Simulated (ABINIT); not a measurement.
# Elastic calculation of SrTiO$_{3}$ (part 1 of 2)

- system: SrTiO$_{3}$ (5 atoms in the cell)
- method: Kohn-Sham DFT of a periodic cell, PBEsol, PseudoDojo NC SR PBEsol v0.4.1 standard (ABINIT 10.8.3)

The structure was built on a prototype by a generator; it need not be a known phase. The run did not end well.

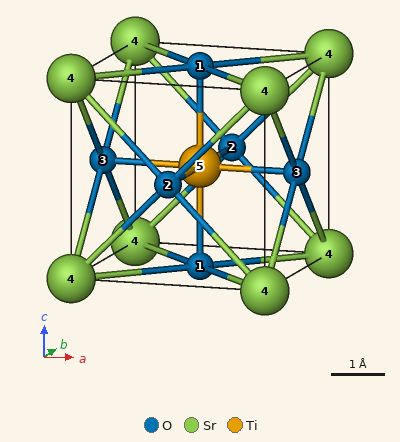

The structure as given in the input (ball-and-stick view of the cell of the calculation, seen slightly off an axis; atoms are numbered from 1 in the order of the input).

**Input file**
```
ndtset 3

pp_dirpath "./"
pseudos "O.upf, Sr.upf, Ti.upf"

acell 3*1.0 Angstrom
rprim
     3.8882771400     0.0000000000     0.0000000000
     0.0000000000     3.8882771400     0.0000000000
     0.0000000000     0.0000000000     3.8882771400
ntypat 3
znucl 8 38 22
natom 5
typat 1 1 1 2 3
chkprim 0
chksymtnons 0
tolsym 1.0e-6
xred
            1/2            1/2            0.0
            1/2            0.0            1/2
            0.0            1/2            1/2
            0.0            0.0            0.0
            1/2            1/2            1/2

ecut 1142.878222 eV

ngkpt 8 8 8
nshiftk 1
shiftk 0.5 0.5 0.5

ixc -116133

nband 20
occopt 1

nstep 80
diemac 6.0

prteig 0
prtebands 0
prtwf 0
prtden 0
prtpot 0

kptopt1 1
tolvrs1 1.0e-15
prtwf1 1

iscf2 -3
rfelfd2 2
rfdir2 1 1 1
getwfk2 1
kptopt2 2
nqpt2 1
qpt2 0.0 0.0 0.0
tolwfr2 1.0e-18
prtwf2 1

rfelfd3 3
rfphon3 1
rfstrs3 3
rfatpol3 1 5
rfdir3 1 1 1
getwfk3 1
getddk3 2
kptopt3 2
nqpt3 1
qpt3 0.0 0.0 0.0
tolvrs3 1.0e-8
```

Hardware: 1 thread of Intel Xeon @ 2.90GHz (Ice Lake), 128 GiB of memory available, shared host.

Launched with:
```bash
abinit run.abi > log 2>&1
```

**The program's output**
```
.Version 10.8.3 of ABINIT
 DATASET    1 : space group Pm -3 m (#221); Bravais cP (primitive cubic)
================================================================================
 Values of the parameters that define the memory need for DATASET  1.
     intxc =       0    ionmov =       0      iscf =       7    lmnmax =       6
     lnmax =       6     mgfft =      45  mpssoang =       3    mqgrid =    3001
     natom =       5  nloc_mem =       1    nspden =       1   nspinor =       1
    nsppol =       1      nsym =      48    n1xccc =    2501    ntypat =       3
    occopt =       1   xclevel =       2
       mpw =        5169          nfft =       91125          nkpt =          20
================================================================================
================================================================================

 DATASET    2 : space group Pm -3 m (#221); Bravais cP (primitive cubic)
================================================================================
 Values of the parameters that define the memory need for DATASET  2 (RF).
     intxc =       0      iscf =      -3    lmnmax =       6     lnmax =       6
     mgfft =      45  mpssoang =       3    mqgrid =    3001     natom =       5
  nloc_mem =       1    nspden =       1   nspinor =       1    nsppol =       1
      nsym =      48    n1xccc =    2501    ntypat =       3    occopt =       1
   xclevel =       2
      nfft =       91125          nkpt =         256
================================================================================
================================================================================

 DATASET    3 : space group Pm -3 m (#221); Bravais cP (primitive cubic)
================================================================================
 Values of the parameters that define the memory need for DATASET  3 (RF).
     intxc =       0      iscf =       7    lmnmax =       6     lnmax =       6
     mgfft =      45  mpssoang =       3    mqgrid =    3001     natom =       5
  nloc_mem =       1    nspden =       1   nspinor =       1    nsppol =       1
      nsym =      48    n1xccc =    2501    ntypat =       3    occopt =       1
   xclevel =       2
      nfft =       91125          nkpt =         256
================================================================================
================================================================================

--------------------------------------------------------------------------------
------------- Echo of variables that govern the present computation ------------
--------------------------------------------------------------------------------
 -outvars: echo values of preprocessed input variables --------
            acell      1.8897261259E+00  1.8897261259E+00  1.8897261259E+00 Bohr
              amu      1.59994000E+01  8.76200000E+01  4.78800000E+01
          chkprim           0
      chksymtnons           0
           diemac      6.00000000E+00
             ecut      4.20000000E+01 Hartree
           getddk1          0
           getddk2          0
           getddk3          2
           getwfk1          0
           getwfk2          1
           getwfk3          1
             iscf1          7
             iscf2         -3
             iscf3          7
              ixc     -116133
           jdtset        1    2    3
                       outvar_i_n : Printing only first  50 k-points.
           kptopt1          1
           kptopt2          2
           kptopt3          2
         kptrlatt        8    0    0      0    8    0      0    0    8
          kptrlen      5.87822312E+01
            natom           5
            nband1         20
            nband2         20
            nband3         20
           ndtset           3
            ngfft          45      45      45
             nkpt1         20
             nkpt2        256
             nkpt3        256
             nqpt1          0
             nqpt2          1
             nqpt3          1
            nstep          80
             nsym          48
           ntypat           3
        optdriver1          0
        optdriver2          1
        optdriver3          1
           prtden           0
        prtebands           0
           prteig           0
            prtwf1          1
            prtwf2          1
            prtwf3          0
           rfelfd1          0
           rfelfd2          2
           rfelfd3          3
           rfphon1          0
           rfphon2          0
           rfphon3          1
           rfstrs1          0
           rfstrs2          0
           rfstrs3          3
            rprim      3.8882771400E+00  0.0000000000E+00  0.0000000000E+00
                       0.0000000000E+00  3.8882771400E+00  0.0000000000E+00
                       0.0000000000E+00  0.0000000000E+00  3.8882771400E+00
           shiftk      5.00000000E-01  5.00000000E-01  5.00000000E-01
          spgroup         221
           tolsym      1.00000000E-06
           tolvrs1     1.00000000E-15
           tolvrs2     0.00000000E+00
           tolvrs3     1.00000000E-08
           tolwfr1     0.00000000E+00
           tolwfr2     1.00000000E-18
           tolwfr3     0.00000000E+00
            typat      1  1  1  2  3
                       outvars : Printing only first  50 k-points.
           xangst      1.9441385700E+00  1.9441385700E+00  0.0000000000E+00
                       1.9441385700E+00  0.0000000000E+00  1.9441385700E+00
                       0.0000000000E+00  1.9441385700E+00  1.9441385700E+00
                       0.0000000000E+00  0.0000000000E+00  0.0000000000E+00
                       1.9441385700E+00  1.9441385700E+00  1.9441385700E+00
            xcart      3.6738894481E+00  3.6738894481E+00  0.0000000000E+00
                       3.6738894481E+00  0.0000000000E+00  3.6738894481E+00
                       0.0000000000E+00  3.6738894481E+00  3.6738894481E+00
                       0.0000000000E+00  0.0000000000E+00  0.0000000000E+00
                       3.6738894481E+00  3.6738894481E+00  3.6738894481E+00
             xred      5.0000000000E-01  5.0000000000E-01  0.0000000000E+00
                       5.0000000000E-01  0.0000000000E+00  5.0000000000E-01
                       0.0000000000E+00  5.0000000000E-01  5.0000000000E-01
                       0.0000000000E+00  0.0000000000E+00  0.0000000000E+00
                       5.0000000000E-01  5.0000000000E-01  5.0000000000E-01
            znucl        8.00000   38.00000   22.00000

================================================================================

 chkinp: Checking input parameters for consistency, jdtset=   1.

 chkinp: Checking input parameters for consistency, jdtset=   2.

 chkinp: Checking input parameters for consistency, jdtset=   3.

================================================================================
== DATASET  1 ==================================================================

--- !DatasetInfo
iteration_state: {dtset: 1, }
dimensions: {natom: 5, nkpt: 20, mband: 20, nsppol: 1, nspinor: 1, nspden: 1, mpw: 5169, }
cutoff_energies: {ecut:  42.0, pawecutdg:  -1.0, }
electrons: {nelect:   4.00000000E+01, charge:   0.00000000E+00, occopt:   1.00000000E+00, tsmear:   1.00000000E-02, }
meta: {optdriver: 0, ionmov: 0, optcell: 0, iscf: 7, paral_kgb: 0, }
...

 Real(R)+Recip(G) space primitive vectors, cartesian coordinates (Bohr,Bohr^-1):
 R(1)=  7.3477789  0.0000000  0.0000000  G(1)=  0.1360955  0.0000000  0.0000000
 R(2)=  0.0000000  7.3477789  0.0000000  G(2)=  0.0000000  0.1360955  0.0000000
 R(3)=  0.0000000  0.0000000  7.3477789  G(3)=  0.0000000  0.0000000  0.1360955
 Unit cell volume ucvol=  3.9670552E+02 bohr^3
 Angles (23,13,12)=  9.00000000E+01  9.00000000E+01  9.00000000E+01 degrees

 getcut: wavevector=  0.0000  0.0000  0.0000  ngfft=  45  45  45
         ecut(hartree)=     42.000   => boxcut(ratio)=   2.05261

--- Pseudopotential description ------------------------------------------------
- pspini: atom type   1  psp file is ./O.upf
   8.00000   6.00000  180301                  znucl, zion, pspdat
12 -116133 2 -1 936                           pspcod,pspxc,lmax,lloc,mmax
     nproj     2     2     1

- pspini: atom type   2  psp file is ./Sr.upf
  38.00000  10.00000  180301                  znucl, zion, pspdat
12 -116133 2 -1 1834                          pspcod,pspxc,lmax,lloc,mmax
     nproj     2     2     2

- pspini: atom type   3  psp file is ./Ti.upf
  22.00000  12.00000  180301                  znucl, zion, pspdat
12 -116133 2 -1 1586                          pspcod,pspxc,lmax,lloc,mmax
     nproj     2     2     2

   1.83684074E+03                                ecore*ucvol(ha*bohr**3)
--------------------------------------------------------------------------------

================================================================================

--- !BeginCycle
iteration_state: {dtset: 1, }
solver: {iscf: 7, nstep: 80, nline: 4, wfoptalg: 0, }
tolerances: {tolvrs: 1.00E-15, }
...

     iter   Etot(hartree)      deltaE(h)  residm     vres2
 ETOT  1  -142.77686049252    -1.428E+02 3.121E-01 1.386E+03
 ETOT  2  -139.99817123132     2.779E+00 5.243E-02 1.274E+04
 ETOT  3  -143.25721886196    -3.259E+00 5.292E-02 1.812E+02
 ETOT  4  -143.27890742630    -2.169E-02 5.138E-02 1.285E+02
 ETOT  5  -143.30633864929    -2.743E-02 3.361E-03 2.446E+01
 ETOT  6  -143.30864859347    -2.310E-03 1.979E-03 8.749E+00
 ETOT  7  -143.31084483511    -2.196E-03 2.015E-04 3.376E-01
 ETOT  8  -143.31098466367    -1.398E-04 1.611E-04 1.400E-01
 ETOT  9  -143.31101799974    -3.334E-05 2.094E-05 6.598E-03
 ETOT 10  -143.31102136236    -3.363E-06 1.719E-05 8.144E-04
 ETOT 11  -143.31102219306    -8.307E-07 2.095E-06 1.776E-04
 ETOT 12  -143.31102242863    -2.356E-07 1.837E-06 3.277E-05
 ETOT 13  -143.31102249981    -7.118E-08 2.216E-07 5.456E-06
 ETOT 14  -143.31102252165    -2.184E-08 1.971E-07 5.150E-08
 ETOT 15  -143.31102252805    -6.400E-09 2.389E-08 1.211E-07
 ETOT 16  -143.31102253009    -2.043E-09 2.120E-08 1.434E-08
 ETOT 17  -143.31102253075    -6.619E-10 2.598E-09 2.020E-09
 ETOT 18  -143.31102253096    -2.101E-10 2.282E-09 3.533E-08
 ETOT 19  -143.31102253103    -6.716E-11 2.850E-10 5.712E-09
 ETOT 20  -143.31102253106    -2.800E-11 2.468E-10 4.461E-09
 ETOT 21  -143.31102253107    -5.571E-12 3.116E-11 1.463E-08
 ETOT 22  -143.31102253107    -5.201E-12 2.561E-11 9.941E-11
 ETOT 23  -143.31102253107     2.672E-12 3.005E-12 4.423E-11
 ETOT 24  -143.31102253107     1.592E-12 2.064E-12 1.276E-10
 ETOT 25  -143.31102253107    -2.842E-12 2.187E-13 2.143E-10
 ETOT 26  -143.31102253107    -3.894E-12 1.938E-13 8.569E-11
 ETOT 27  -143.31102253107    -1.421E-13 2.315E-14 3.129E-10
 ETOT 28  -143.31102253107    -1.137E-12 1.961E-14 1.170E-10
 ETOT 29  -143.31102253108    -1.990E-12 3.145E-15 4.387E-11
 ETOT 30  -143.31102253107     1.020E-11 2.003E-15 2.353E-11
 ETOT 31  -143.31102253107    -5.173E-12 4.854E-16 5.765E-13
 ETOT 32  -143.31102253108    -4.434E-12 2.459E-16 4.062E-14
 ETOT 33  -143.31102253107     8.583E-12 5.808E-17 9.026E-15
 ETOT 34  -143.31102253107    -3.212E-12 2.835E-17 3.587E-15
 ETOT 35  -143.31102253107    -3.411E-13 7.413E-18 2.239E-15
 ETOT 36  -143.31102253106     8.924E-12 3.059E-18 1.129E-16

 At SCF step   36       vres2   =  1.13E-16 < tolvrs=  1.00E-15 =>converged.

 Cartesian components of stress tensor (hartree/bohr^3)
  sigma(1 1)=  1.04336525E-06  sigma(3 2)=  0.00000000E+00
  sigma(2 2)=  1.04336525E-06  sigma(3 1)=  0.00000000E+00
  sigma(3 3)=  1.04336525E-06  sigma(2 1)=  0.00000000E+00
```

The PBEsol elastic-constant run behind this (5 atoms in its input) was stopped at its time limit after 2.2 h of wall time on one thread of Intel Xeon Platinum 8375C (Ice Lake). The machine was shared with other jobs, which can slow a run.
